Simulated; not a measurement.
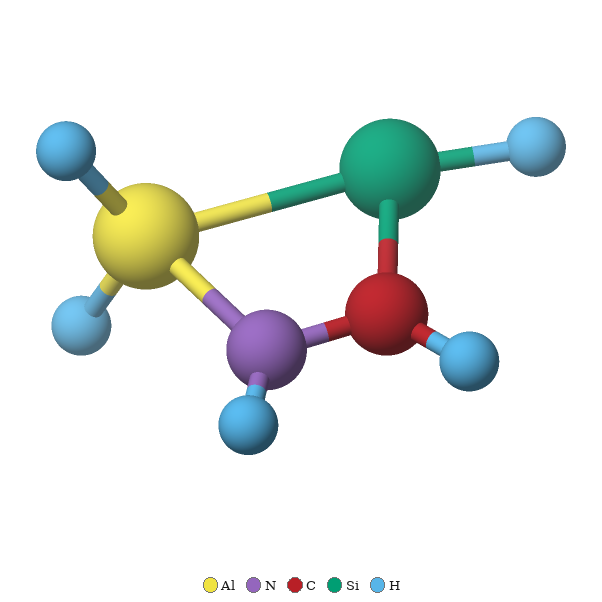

Starting geometry of the run.

Input:

```yaml
crystal:
  periodic: [false, false, false]
  atoms:
    - {symbol: Al, position_ang: [-0.361020, 1.109220, -1.021460]}
    - {symbol: N, position_ang: [0.992660, -0.062820, -0.134470]}
    - {symbol: C, position_ang: [0.406640, -0.818840, 0.704860]}
    - {symbol: Si, position_ang: [-1.509230, -0.394470, 0.719990]}
    - {symbol: H, position_ang: [-0.417400, 0.644100, -2.491280]}
    - {symbol: H, position_ang: [-0.083170, 2.563230, -0.592050]}
    - {symbol: H, position_ang: [2.001140, -0.160650, -0.255830]}
    - {symbol: H, position_ang: [0.956370, -1.559770, 1.288370]}
    - {symbol: H, position_ang: [-1.985980, -1.319990, 1.781880]}
basis:
  gaussian: {orbitals: def2-TZVP}
total_charge: 1
hamiltonian: {xc: pbe0, dispersion: d4}
relax: {f_tol: 0.005, max_steps: 200}
```

Command:

```sh
dft run in.yaml --threads 2 --pin off --events-out ev --progress --plain --max-ram 4352MiB
```

Result (its end):

```
mean field -17065.99496547 eV, -627.1637472340 hartree, gradient 1.8e-5 eV, S^2 0.000000; 1 other end points of the search recorded, 0 dependent functions left out
the calculation of the forces begins
reference -17065.99500194 eV, -627.1637485743 hartree; 22, 22 occupied and 144, 144 virtual orbitals, 1102 factors
Total energy: -17066.15293849 eV, -627.1695526358 hartree
Atom 0 at    -0.286975     1.159982    -1.091639 Å, force    -0.001135     0.001374    -0.001076 eV/Å
Atom 1 at     1.002402    -0.093237    -0.120684 Å, force    -0.001180    -0.001363     0.001484 eV/Å
Atom 2 at     0.470730    -0.862004     0.755991 Å, force     0.000598    -0.000879     0.000663 eV/Å
Atom 3 at    -1.391925    -0.397894     0.691535 Å, force    -0.000412     0.000474    -0.000571 eV/Å
Atom 4 at    -0.581294     0.564783    -2.511898 Å, force     0.000030     0.000596     0.000555 eV/Å
Atom 5 at    -0.147052     2.592656    -0.470482 Å, force    -0.000310    -0.000027    -0.000635 eV/Å
Atom 6 at     2.013159    -0.169943    -0.259310 Å, force     0.000504    -0.000345    -0.000038 eV/Å
Atom 7 at     1.070795    -1.569174     1.330749 Å, force     0.000628    -0.000232     0.000326 eV/Å
Atom 8 at    -2.149830    -1.225160     1.675749 Å, force     0.001278     0.000402    -0.000707 eV/Å
Dipole moment:     0.193046    -0.492193     0.447891 e Å
```

Cost: the PBE0-D4/def2-TZVP relaxation behind this (9 atoms in its input) took 49 s of wall time on 2 threads of Arm Neoverse V2. The host was shared with other jobs. The program was a development build.
